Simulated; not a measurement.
# Stretching a chain: linear Tl chain

Runs of a linear Tl chain, by PBE; each point is a run of its own. Spin–orbit coupling is left out, which changes the bands of Tl strongly.

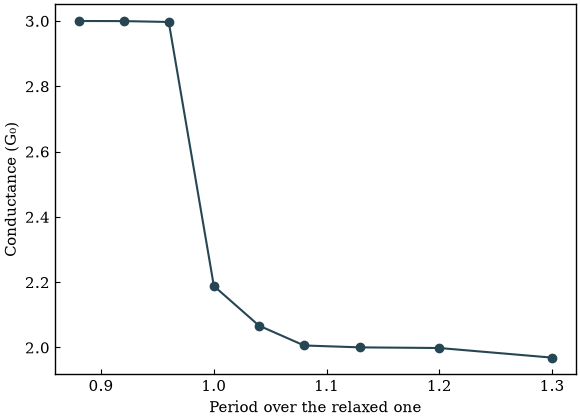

At the relaxed period the conductance is 2.19 G₀; squeezed to 0.88 of it the chain has 3.00 and drawn out to 1.30 it has 1.97. The sizes of the chain's magnetic moments add up to 0.0 μB a cell at 0.88 and 0.4 at 1.3. They change most between 0.96 and 1, from 0.0 to 0.6 μB, where the conductance goes from 3.00 to 2.19 G₀; runs started from other moments may change elsewhere. The atoms stay evenly spaced along the axis here, where a real chain might bend, pair up or break. The values count the open channels of a perfect chain, without contacts. Thermal smearing or an odd number of channels over both spins keeps some of them from being whole numbers.

```
Period over the relaxed one  Conductance (G₀)
                       0.88              3.00
                       0.92              3.00
                       0.96              3.00
                          1              2.19
                       1.04              2.07
                       1.08              2.01
                       1.13              2.00
                        1.2              2.00
                        1.3              1.97
```

Values given without a source come from calculations.

Measured cost of this study's runs, whether or not they are used above (SCF and transmission, PBE, spin-polarised, Tl, 1 atom, cutoff 420 eV), all on 4 threads of Arm Neoverse V2, shared host:

| k-mesh | wall time |
| --- | --- |
| 1×1×31 | 22 s |
| 1×1×29 | 20 s |
| 1×1×28 | 16 s |
| 1×1×27 | 20 s |
| 1×1×26 | 19 s |
| 1×1×25 | 25 s |
| 1×1×24 | 24 s |
| 1×1×23 | 23 s |
| 1×1×21 | 17 s |
